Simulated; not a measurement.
# Na on Pd(111): change of the work function, part 2 of 3

How does one ordered layer of Na (fcc site) change the work function of Pd(111), and what dipole does each adsorbate carry?

Plane-wave DFT, PBE, built-in PAW.

So far, work function, upper face (eV): step 2 (the clean slab) 5.27.

**3. The covered slab**

System of this step: Na/Pd(111). The cell holds 17 atoms: 16 Pd and 1 Na. Cell: a = 5.501 Å, b = 5.501 Å, c = 27.554 Å, α = 90.0°, β = 90.0°, γ = 60.0°. Vacuum lies along c.

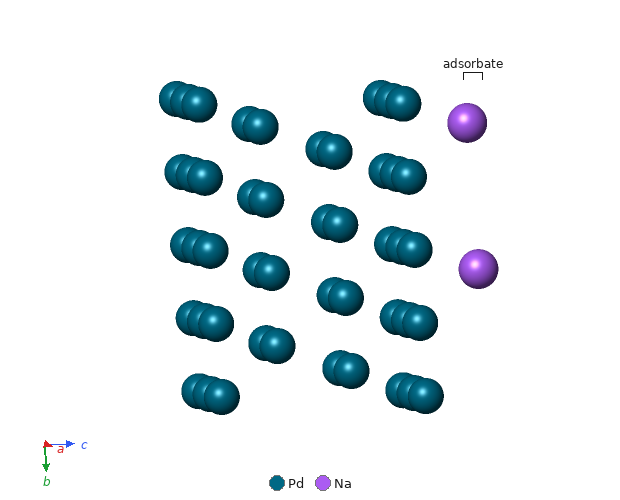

The cell of this step (palladium blue, sodium purple). 1×2×1 cells are drawn. Some periodic images of atoms are drawn too.

The clean slab as it ended is repeated in the plane and the adsorbate is set on one face; the cell's size fixes the coverage, and the k-mesh shrinks with it to keep the sampling density about even. Adsorbate and upper layers relax, since the dipole depends on the height.

input.yaml

```yaml
crystal:
  lattice:
    - [5.5012907577, 0.0, 0.0]
    - [2.7506453788, 4.7642575497, 0.0]
    - [0.0, 0.0, 27.5541563756]
  atoms:
    - { symbol: Pd, position: [0.0, 0.0, 0.3266294884] }
    - { symbol: Pd, position: [0.1666666667, 0.1666666667, 0.4081377921] }
    - { symbol: Pd, position: [0.3333333333, 0.3333333333, 0.4913917379] }
    - { symbol: Pd, position: [0.0, 0.0, 0.5749992897] }
    - { symbol: Pd, position: [0.0, 0.5, 0.3266294884] }
    - { symbol: Pd, position: [0.1666666667, 0.6666666667, 0.4081377921] }
    - { symbol: Pd, position: [0.3333333333, 0.8333333333, 0.4913917379] }
    - { symbol: Pd, position: [0.0, 0.5, 0.5749992897] }
    - { symbol: Pd, position: [0.5, 0.0, 0.3266294884] }
    - { symbol: Pd, position: [0.6666666667, 0.1666666667, 0.4081377921] }
    - { symbol: Pd, position: [0.8333333333, 0.3333333333, 0.4913917379] }
    - { symbol: Pd, position: [0.5, 0.0, 0.5749992897] }
    - { symbol: Pd, position: [0.5, 0.5, 0.3266294884] }
    - { symbol: Pd, position: [0.6666666667, 0.6666666667, 0.4081377921] }
    - { symbol: Pd, position: [0.8333333333, 0.8333333333, 0.4913917379] }
    - { symbol: Pd, position: [0.5, 0.5, 0.5749992897] }
    - { symbol: Na, position: [0.1666666667, 0.1666666667, 0.6733705116] }
kpoints:
  mp_grid: { grid: [6, 6, 1] }
hamiltonian:
  xc: pbe
scf:
  occupations: { method: fermi_dirac, width: 0.1 }
  convergence: { dr2_threshold: 1.0e-08 }
efield:
  axis: 3
  dipole_correction: true
  ramp_position: 0.97
  ramp_width: 0.06
relax:
  f_tol: 0.02
  max_steps: 60
  constraints: [{ sites: [0, 1, 4, 5, 8, 9, 12, 13] }]
output:
  dos: { projected: true, e_range: [-8, 4] }
  write_potential: true
  write_density: true
  volumetric_format: npy
  elf: true
```

The run is started by

```
$ dft run input.yaml --threads 4 --pin off --max-ram 6144MiB --backend cpu --events-out ev --progress --plain --runs-dir out
```

Numbers of over 12 decimals in the logs are rounded to 6 here.

The log of the run:

```text
[...]
Crystal: 17 atoms, lattice volume = 722.182 Å³
Basis set: ecut = 420 eV, 14043 PW (Γ), exchange–correlation on 80×80×384 points (8 copies of the dense FFT grid, shifted against one another)
Bands: 179, of which v1, the nominal top of the filled ones, is band 149 counted from 1 (148 counted from 0)
Symmetry: 6 space group operations
[...]
k-points: 7 of 36 (time reversal used)
[...]
SCF iter   1: F=—  HF=-113049.163775 eV  |F-HF|=—  |Δ(HF+E_count)|=         —  Δρ=1.04e-2  dr2=8.97e0  ethr=1.77e-3  p=0.448 e·Å  D=1.12e-1 V/Å  ΔV_dip=-3.09 eV  dr2_dipole=2.10e0  V_vac-E_F(+/−)=1.76/4.86 eV  ⟨swp⟩=6.9  Hψ=4879  notcnv=0  defer=43
[...]
SCF iter  12: F=-113049.069917 eV  HF=-113049.069917 eV  |F-HF|=8.33e-8  |Δ(HF+E_count)|=   1.63e-7  Δρ=6.63e-7  dr2=5.14e-9  ethr=3.37e-12  p=0.484 e·Å  D=1.21e-1 V/Å  ΔV_dip=-3.34 eV  dr2_dipole=2.81e-10  V_vac-E_F(+/−)=1.91/5.25 eV  ⟨swp⟩=15.4  Hψ=9191  notcnv=0
SCF 1 converged in 12 iterations: F = -113049.069917 eV  dr2 = 5.14e-9
[...]
relax step   1: F+E_penalty+E_count = -113049.06991711 eV  Δ(F+E_penalty+E_count) = +0.000e0 eV  max|allowed force component| = 7.627e-1 eV/Å  Δτ_max = 0.0000 Å  (12 SCF iters, accepted)
[...]
SCF iter   1: F=—  HF=-113049.189264 eV  |F-HF|=—  |Δ(HF+E_count)|=         —  Δρ=2.91e-3  dr2=1.55e-1  ethr=3.82e-5  p=0.484 e·Å  D=1.21e-1 V/Å  ΔV_dip=-3.34 eV  dr2_dipole=2.49e-2  V_vac-E_F(+/−)=1.92/5.26 eV  ⟨swp⟩=1.7  Hψ=4070  notcnv=0  defer=86
[...]
eigensolver tolerance schedule calibrated: the retry pair's looser diagonalisation under-reported the residual by θ = 0.27 (0.14/decade); ethr = c·dr2/N_el runs at the constant in force after the calibration composes with the one it found (an armed cap, an earlier calibration), c = 5.2e-2
[...]
SCF iter   2: F=—  HF=-113049.187748 eV  |F-HF|=—  |Δ(HF+E_count)|=   1.52e-3  Δρ=1.97e-3  dr2=5.38e-2  ethr=2.70e-5  p=0.494 e·Å  D=1.24e-1 V/Å  ΔV_dip=-3.41 eV  dr2_dipole=5.77e-3  V_vac-E_F(+/−)=1.84/5.25 eV  ⟨swp⟩=2.0  Hψ=2058  notcnv=0  defer=86
[...]
SCF iter  12: F=-113049.176504 eV  HF=-113049.176504 eV  |F-HF|=1.64e-9  |Δ(HF+E_count)|=   8.88e-9  Δρ=5.33e-7  dr2=5.43e-9  ethr=1.74e-12  p=0.497 e·Å  D=1.24e-1 V/Å  ΔV_dip=-3.43 eV  dr2_dipole=1.50e-10  V_vac-E_F(+/−)=1.82/5.25 eV  ⟨swp⟩=11.3  Hψ=8160  notcnv=0
SCF 2 converged in 12 iterations: F = -113049.176504 eV  dr2 = 5.43e-9
relax step   2: F+E_penalty+E_count = -113049.17650444 eV  Δ(F+E_penalty+E_count) = -1.066e-1 eV  max|allowed force component| = 5.921e-1 eV/Å  Δτ_max = 0.1358 Å  (12 SCF iters, accepted)
SCF iter   1: F=—  HF=-113049.251167 eV  |F-HF|=—  |Δ(HF+E_count)|=         —  Δρ=2.51e-3  dr2=3.12e-1  ethr=7.84e-4  p=0.497 e·Å  D=1.24e-1 V/Å  ΔV_dip=-3.43 eV  dr2_dipole=9.14e-2  V_vac-E_F(+/−)=1.84/5.26 eV  ⟨swp⟩=5.0  Hψ=3095  notcnv=0  defer=85
[...]
SCF iter  12: F=-113049.250509 eV  HF=-113049.250509 eV  |F-HF|=3.06e-9  |Δ(HF+E_count)|=   1.30e-8  Δρ=3.13e-7  dr2=2.18e-9  ethr=3.37e-12  p=0.494 e·Å  D=1.24e-1 V/Å  ΔV_dip=-3.41 eV  dr2_dipole=3.68e-11  V_vac-E_F(+/−)=1.84/5.25 eV  ⟨swp⟩=13.1  Hψ=7867  notcnv=0
SCF 3 converged in 12 iterations: F = -113049.250509 eV  dr2 = 2.18e-9
relax step   3: F+E_penalty+E_count = -113049.25050948 eV  Δ(F+E_penalty+E_count) = -7.401e-2 eV  max|allowed force component| = 1.265e-1 eV/Å  Δτ_max = 0.1949 Å  (12 SCF iters, accepted)
[...]
relax step   4: F+E_penalty+E_count = -113049.25413170 eV  Δ(F+E_penalty+E_count) = -3.622e-3 eV  max|allowed force component| = 4.909e-2 eV/Å  Δτ_max = 0.0752 Å  (11 SCF iters, accepted)
SCF iter   1: F=—  HF=-113049.255410 eV  |F-HF|=—  |Δ(HF+E_count)|=         —  Δρ=7.31e-4  dr2=4.40e-3  ethr=1.35e-5  p=0.489 e·Å  D=1.23e-1 V/Å  ΔV_dip=-3.38 eV  dr2_dipole=8.85e-5  V_vac-E_F(+/−)=1.87/5.25 eV  ⟨swp⟩=3.0  Hψ=2782  notcnv=0  defer=91
[...]
SCF iter  10: F=-113049.255378 eV  HF=-113049.255378 eV  |F-HF|=2.14e-9  |Δ(HF+E_count)|=   1.30e-8  Δρ=3.03e-7  dr2=1.92e-9  ethr=3.37e-12  p=0.491 e·Å  D=1.23e-1 V/Å  ΔV_dip=-3.39 eV  dr2_dipole=1.37e-10  V_vac-E_F(+/−)=1.86/5.25 eV  ⟨swp⟩=11.9  Hψ=7735  notcnv=0
SCF 5 converged in 10 iterations: F = -113049.255378 eV  dr2 = 1.92e-9
relax step   5: F+E_penalty+E_count = -113049.25537764 eV  Δ(F+E_penalty+E_count) = -1.246e-3 eV  max|allowed force component| = 2.434e-3 eV/Å  Δτ_max = 0.0256 Å  (10 SCF iters, accepted)
NSCF: frozen V_eff on 7 k-points
[...]
SCF converged after 10 iterations
Free energy (F): -113049.255378 eV
[...]
Internal energy: -113048.212179 eV  (E = F + TS)
E sigma→0 (E₀):  -113048.733778 eV
Entropy (-TS):   -1.043199 eV (-61.365 meV/atom)
Fermi energy:    4.318125 eV
Dipole field:    D = 0.122982 V/Å  (p = 0.490824 e·Å, saw-weighted, corrected)
Work function:   Φ+ = 1.8619 eV   Φ− = 5.2506 eV
[...]
--- Forces (eV/Å), atoms counted from 1 ---
  atom   1  Pd     0.00224915     0.00129855    -0.30452766
  atom   2  Pd     0.00000000     0.00000000     0.34638386
  atom   3  Pd     0.00011514     0.00006647     0.00077851
  atom   4  Pd    -0.00069000    -0.00039837     0.00145900
  atom   5  Pd     0.00000000    -0.00259710    -0.30452766
  atom   6  Pd     0.02837174    -0.01638043     0.28599097
  atom   7  Pd     0.00000000    -0.00013295     0.00077851
  atom   8  Pd    -0.00000000     0.00079675     0.00145900
  atom   9  Pd    -0.00224915     0.00129855    -0.30452766
  atom  10  Pd    -0.00000000     0.03276086     0.28599097
  atom  11  Pd    -0.00011514     0.00006647     0.00077851
  atom  12  Pd     0.00069000    -0.00039837     0.00145900
  atom  13  Pd    -0.00000000    -0.00000000    -0.29897450
  atom  14  Pd    -0.02837174    -0.01638043     0.28599097
  atom  15  Pd    -0.00000000    -0.00000000    -0.00164850
  atom  16  Pd     0.00000000    -0.00000000     0.00070152
  atom  17  Na     0.00000000     0.00000000     0.00243399
  max |Σ_I F_I| component: 1.18e-6 eV/Å
--- Band table (eV; the first three rows and the last of 7) ---
  k-point 0: bands = [... 145 lower, 4.4857, 4.6359, 4.6436, 4.6436, 4.6621, 4.6621, 4.6644, 5.1566, ... 26 higher]
  k-point 1: bands = [... 145 lower, 4.3569, 4.3583, 4.4358, 4.4796, 4.4895, 4.5026, 4.6167, 5.0496, ... 26 higher]
  k-point 2: bands = [... 145 lower, 4.0782, 4.2013, 4.2312, 4.2638, 4.2765, 4.2864, 4.4711, 4.4802, ... 26 higher]
  k-point 6: bands = [... 145 lower, 4.0696, 4.0799, 4.0817, 4.1241, 4.1542, 4.1555, 4.1711, 4.1776, ... 26 higher]
--- Relaxed structure (5 steps of the walk, 5 accepted, 0 SCFs on fresh bases) ---
  F+E_penalty+E_count = -113049.25537764 eV   max|allowed force component| = 2.434e-3 eV/Å
  atoms:
    - { symbol: Pd, position: [-1.7959490104491818e-17, -1.7959490104491818e-17, 0.326629] }
    - { symbol: Pd, position: [0.166667, 0.166667, 0.408138] }
    - { symbol: Pd, position: [0.333886, 0.333886, 0.491953] }
    - { symbol: Pd, position: [-0.00174811, -0.00174811, 0.574927] }
    - { symbol: Pd, position: [0.0, 0.500000, 0.326629] }
    - { symbol: Pd, position: [0.166667, 0.666667, 0.408138] }
    - { symbol: Pd, position: [0.333886, 0.832227, 0.491953] }
    - { symbol: Pd, position: [-0.00174811, 0.503496, 0.574927] }
    - { symbol: Pd, position: [0.500000, -1.7959490104491818e-17, 0.326629] }
    - { symbol: Pd, position: [0.666667, 0.166667, 0.408138] }
    - { symbol: Pd, position: [0.832227, 0.333886, 0.491953] }
    - { symbol: Pd, position: [0.503496, -0.00174811, 0.574927] }
    - { symbol: Pd, position: [0.5, 0.500000, 0.326629] }
    - { symbol: Pd, position: [0.666667, 0.666667, 0.408138] }
    - { symbol: Pd, position: [0.833333, 0.833333, 0.490838] }
    - { symbol: Pd, position: [0.5, 0.500000, 0.578488] }
    - { symbol: Na, position: [0.166667, 0.166667, 0.659565] }
```

Wall time 2.6 min (4 threads of Arm Neoverse V1, shared host); peak memory 3 GiB.

Step by step:

| step | energy less that of the first step (eV) | largest force component (eV/Å) |
| --- | --- | --- |
| 1 | 0.0000 | 0.7627 |
| 2 | -0.1066 | 0.5921 |
| 3 | -0.1806 | 0.1265 |
| 4 | -0.1842 | 0.0491 |
| 5 | -0.1855 | 0.0024 |

The run keeps the 6 symmetry operations that it works with, so distortions that break them were not tested.

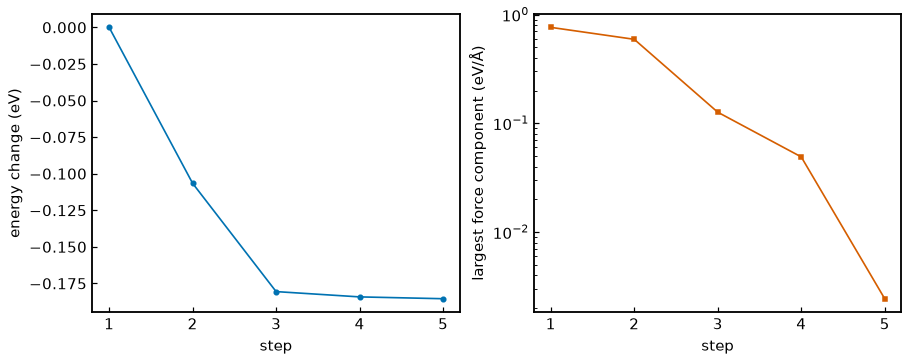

Energy and largest force along the relaxation.

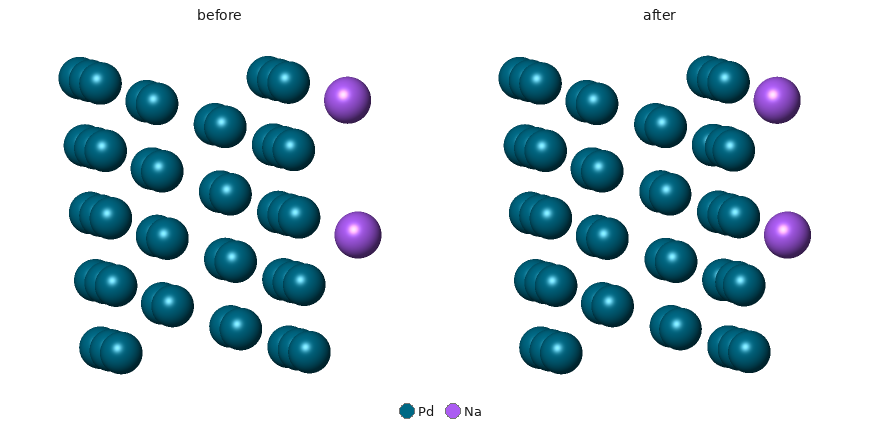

The structure before and after the relaxation, drawn at the same scale.

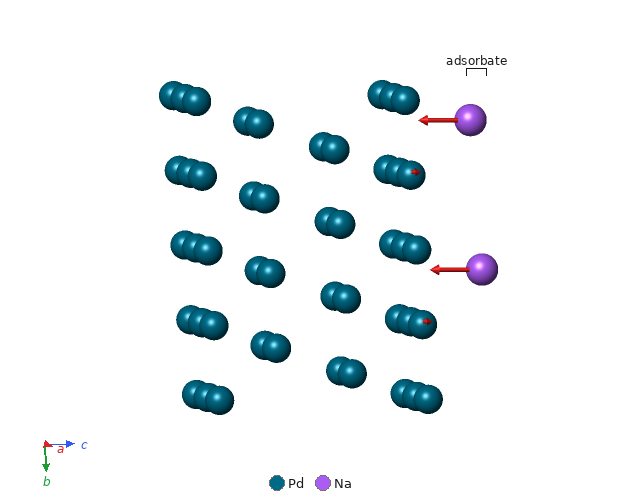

Displacements in the relaxation, exaggerated; the longest in the cell stands for 0.38 Å. 1×2×1 cells are drawn. Some periodic images of atoms are drawn too.

The atoms that moved most (Å):

| atom | dx | dy | dz | length |
| --- | --- | --- | --- | --- |
| Na17 | 0.000 | 0.000 | -0.380 | 0.380 |
| Pd16 | 0.000 | 0.000 | 0.096 | 0.096 |
| Pd4 | -0.014 | -0.008 | -0.002 | 0.017 |
| Pd8 | 0.000 | 0.017 | -0.002 | 0.017 |
| Pd12 | 0.014 | -0.008 | -0.002 | 0.017 |
| Pd11 | -0.005 | 0.003 | 0.015 | 0.016 |
| Pd3 | 0.005 | 0.003 | 0.015 | 0.016 |
| Pd7 | 0.000 | -0.005 | 0.015 | 0.016 |

Final coordinates:

```cif
data_structure
_symmetry_space_group_name_H-M 'P 1'
_symmetry_Int_Tables_number 1
_cell_length_a 5.5013
_cell_length_b 5.5013
_cell_length_c 27.5542
_cell_angle_alpha 90.000
_cell_angle_beta 90.000
_cell_angle_gamma 60.000
_cell_volume 722.18
loop_
_atom_site_label
_atom_site_type_symbol
_atom_site_fract_x
_atom_site_fract_y
_atom_site_fract_z
_atom_site_occupancy
Pd1 Pd 0.00000 0.00000 0.32663 1
Pd2 Pd 0.16667 0.16667 0.40814 1
Pd3 Pd 0.33389 0.33389 0.49195 1
Pd4 Pd 0.99825 0.99825 0.57493 1
Pd5 Pd 0.00000 0.50000 0.32663 1
Pd6 Pd 0.16667 0.66667 0.40814 1
Pd7 Pd 0.33389 0.83223 0.49195 1
Pd8 Pd 0.99825 0.50350 0.57493 1
Pd9 Pd 0.50000 0.00000 0.32663 1
Pd10 Pd 0.66667 0.16667 0.40814 1
Pd11 Pd 0.83223 0.33389 0.49195 1
Pd12 Pd 0.50350 0.99825 0.57493 1
Pd13 Pd 0.50000 0.50000 0.32663 1
Pd14 Pd 0.66667 0.66667 0.40814 1
Pd15 Pd 0.83333 0.83333 0.49084 1
Pd16 Pd 0.50000 0.50000 0.57849 1
Na17 Na 0.16667 0.16667 0.65957 1
```

Numbers from this step:

* energy at zero smearing: -113048.7338 eV
* work function, upper face: 1.862 eV
* work function, lower face: 5.251 eV
* dipole along the normal: 0.4908 e·Å
* step between the vacuum levels: -3.389 eV

Running mean over 2.246 Å of the planar mean; the ramp of the sawtooth is left out. Electron's electrostatic potential energy less the Fermi level against z:

| z (Å) | electron's electrostatic potential energy less the Fermi level (eV) |
| --- | --- |
| 4 | 5.25 |
| 6 | 5.20 |
| 8 | -3.11 |
| 10 | -8.48 |
| 12 | -8.18 |
| 14 | -8.25 |
| 16 | -8.12 |
| 18 | 1.13 |
| 20 | 1.67 |
| 22 | 1.85 |
| 24 | 1.86 |

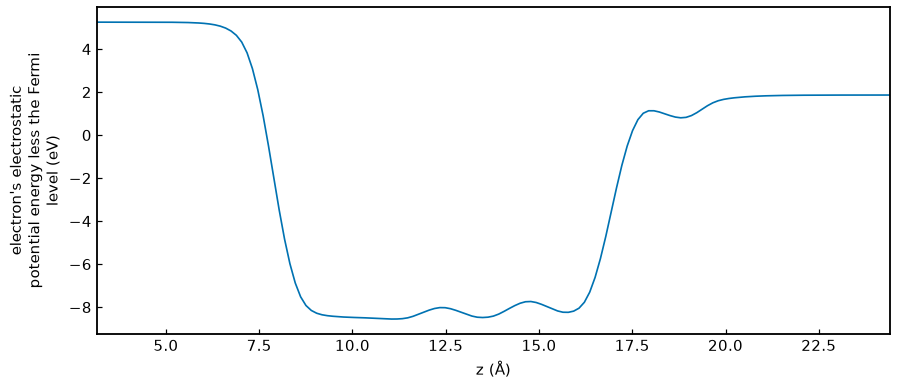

Electron's electrostatic potential energy less the Fermi level against z.

[end of part 2 of 3]

[Logs are printed without paths, hosts, clocks, repeated set-up lines and the standing remarks that a program may print on its own settings, such as how far it seeks lower states.]

[Hosts, paths, dates, database ids (printed as entryN), source tags and the programs' standing remarks are cut or masked in the printed files.]

[Maps of the electrostatic potential energy from the program leave out the sawtooth potential of an applied field or a dipole correction, so their vacuum need not be flat; planar profiles and work functions include it.]
